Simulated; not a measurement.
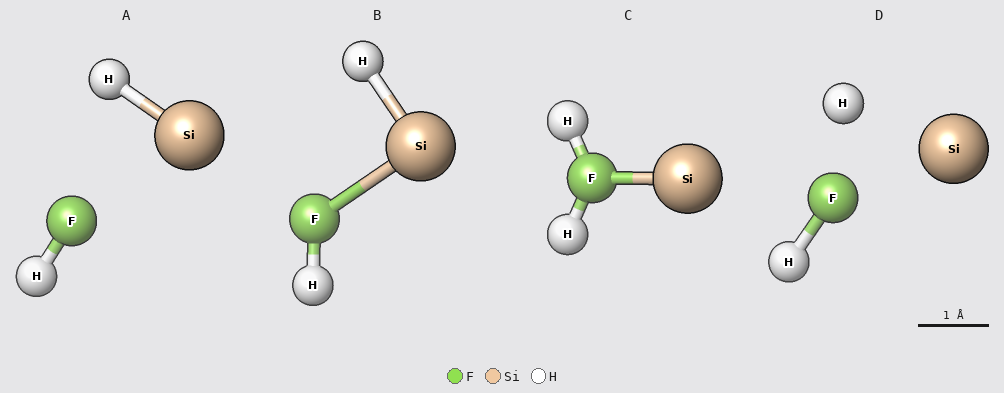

4 geometries from one relaxation of SiH2F (charge +1), in shuffled order. Style: ball-and-stick. Shown at a tilt.

It is one of the separated reactants of a reaction.

These are results of RKS PBE-D4/def2-SVP, not measurements. (force threshold 0.03 eV/Å; at most 250 steps)

Order the frames from highest to lowest energy.

Answer. C, D, A, B. They are steps 0, 4, 7, 13, at +1053.9 kJ/mol, +291.4 kJ/mol, +38.9 kJ/mol relative to the last. The largest move after the best rigid fit is that of an H atom, 1.14 Å. Largest moves by element: H 1.14 Å, F 0.73 Å, Si 0.53 Å. Among the contacts that change: F–H 0.910 → 2.406 Å, H–Si 2.100 → 1.534 Å, F–Si 1.537 → 2.012 Å, F–H 0.910 → 0.958 Å. New bonds form: H–Si (2.10 → 1.53 Å). Bonds break: F–H (0.91 → 2.41 Å). Among the angles between lasting bonds that change: Si–F–H 115.9° → 123.2°. Over 13 geometry steps the energy falls by 1053.9 kJ/mol. Largest force component: 13 eV/Å at the start, 0.013 eV/Å at the end. The run took 6 s on 2 threads of Arm Neoverse V2, with other jobs on the host.
